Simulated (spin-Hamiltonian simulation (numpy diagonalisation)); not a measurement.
# Muon spin polarisation beside ¹⁹F nuclei

Without an applied field, a muon's spin precesses in the fields of nearby nuclear moments. The curve is computed for a muon at rest with two ¹⁹F nuclei on opposite sides, both 1.15 Å away, averaged over a powder.

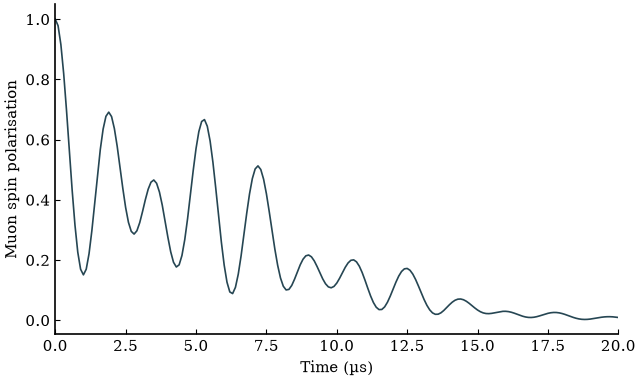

The polarisation first falls to 0.15 at 1.0 µs. The beat pattern contains several frequencies, the strongest near 0.56 and 0.40 MHz. They scale with the dipolar frequency (μ₀/4π) h γ_μ γ_n / r³, 0.235 MHz for the ¹⁹F nuclei, and so with 1/r³: with all distances 1 % longer the oscillation would be about 3 % slower. For this arrangement of nuclei a share of 0.49 doesn't oscillate. The whole curve is multiplied by a slow Gaussian damping (0.15 µs⁻¹) that stands for all other nuclei, so it tends to zero at long times.
